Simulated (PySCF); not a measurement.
## Atomic calculation for O

- system: O, configuration 1s2 2s1 2p5, multiplicity 3.
- method: unrestricted BP86, aug-cc-pVQZ, non-relativistic, point nucleus (PySCF)

**The input**
```python
from pyscf import gto, scf, dft, mp, cc
import basis_set_exchange as bse
mol = gto.M(atom="O 0 0 0", charge=0, spin=2, symmetry="D2h",
            basis=gto.basis.parse(bse.get_basis("aug-cc-pVQZ", elements=["O"], fmt="nwchem")))
mf = dft.UKS(mol, xc="B88,P86")
mf.irrep_nelec = {'Ag': (2, 1), 'B1u': (1, 1), 'B2u': (1, 1), 'B3u': (1, 0)}
mf.kernel()
```

The script is an equivalent of what the driver set up; the driver started from orbitals of its own, so the log can be shorter than this script's would be, and it computed the properties (radii, ⟨L²⟩, response) afterwards. It held the occupations shell by shell, which the script's counts by irreducible representation don't always enforce.

**Output (extracts)**
```
damping factor = 0
level_shift factor = 0
DIIS = <class 'pyscf.scf.diis.CDIIS'>
diis_start_cycle = 1
diis_space = 10
diis_damp = 0
SCF conv_tol = 1e-09
SCF conv_tol_grad = None
number electrons alpha = 5  beta = 3
XC functionals = B88,P86
    A. D. Becke.,  Phys. Rev. A 38, 3098 (1988)
    J. P. Perdew.,  Phys. Rev. B 33, 8822 (1986)
cycle= 1 E= -74.5563330910624  delta_E= -0.0101  |g|= 0.034  |ddm|= 0.355
cycle= 2 E= -74.5564206692641  delta_E= -8.76e-05  |g|= 0.0315  |ddm|= 0.0889
cycle= 3 E= -74.5567486581505  delta_E= -0.000328  |g|= 0.00646  |ddm|= 0.0493
cycle= 4 E= -74.5567651294773  delta_E= -1.65e-05  |g|= 0.000737  |ddm|= 0.0102
cycle= 5 E= -74.5567653830625  delta_E= -2.54e-07  |g|= 1.43e-05  |ddm|= 0.00118
cycle= 6 E= -74.5567653831255  delta_E= -6.3e-11  |g|= 2.21e-06  |ddm|= 2.31e-05
converged SCF energy = -74.5567653831255  <S^2> = 2.0080854  2S+1 = 3.0053855
```

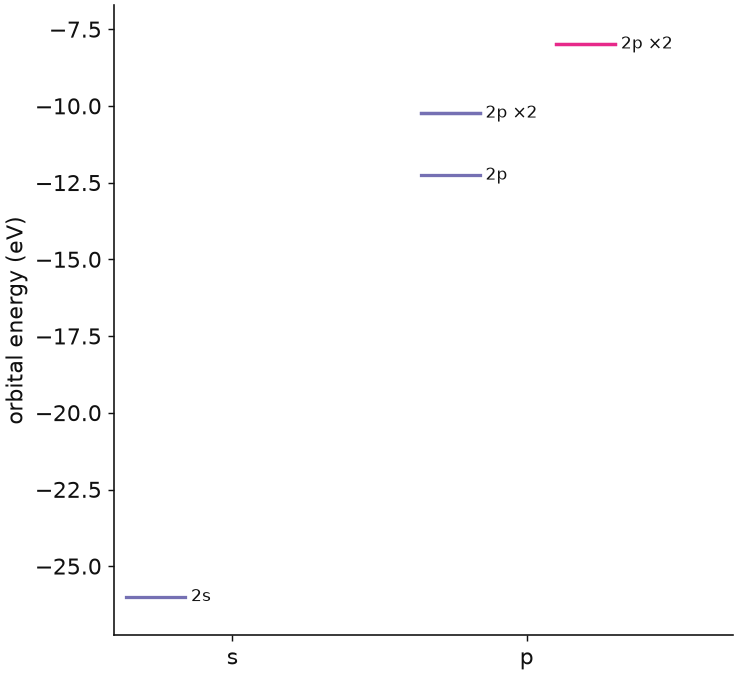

Fig. 1: Orbital energies of the mean field, from the top down to −26.0 eV, by angular momentum, α spin at the left of each column and β at the right; ×n counts the orbitals under one label. Empty levels that the record names by l alone aren't drawn. The highest filled orbital is 2p β at −7.97 eV, the lowest empty one s β at −21.8 eV.

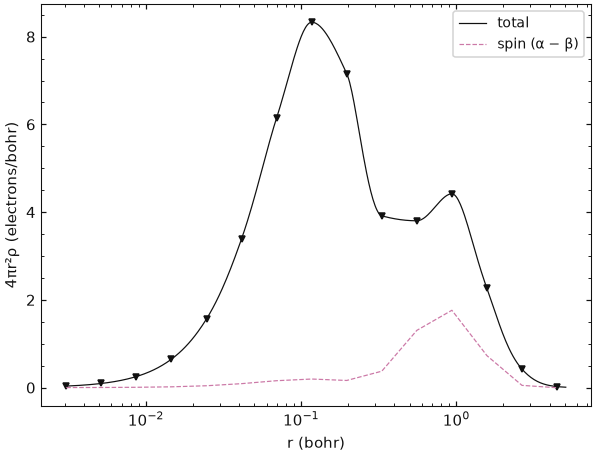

Fig. 2: Spherically averaged radial density 4πr²ρ of the mean field and its spin part; markers are the stored points, which are sparse, and the line is a monotone interpolation between them. The largest stored value is 8.33 electrons/bohr at r = 0.12 bohr. Root-mean-square radii of the shells: 1s 0.232, 2s 1.24, 2p 1.45 bohr.

**Results in brief**

| quantity | value |
| --- | --- |
| outcome | converged |
| total energy | −74.556765 hartree |
| kinetic energy | 74.335820 hartree |
| ⟨S²⟩ | 2.008 |
| ⟨L²⟩ | 2.01 |
| SCF iterations | 6 |
| hardware | 1 CPU thread, shared host |
| CPU time | 0.78 s (integrals apart) |

**Remarks**

The driver held the occupations shell by shell, and empty s levels lie below the filled 2p. This is not the ground configuration of the species.
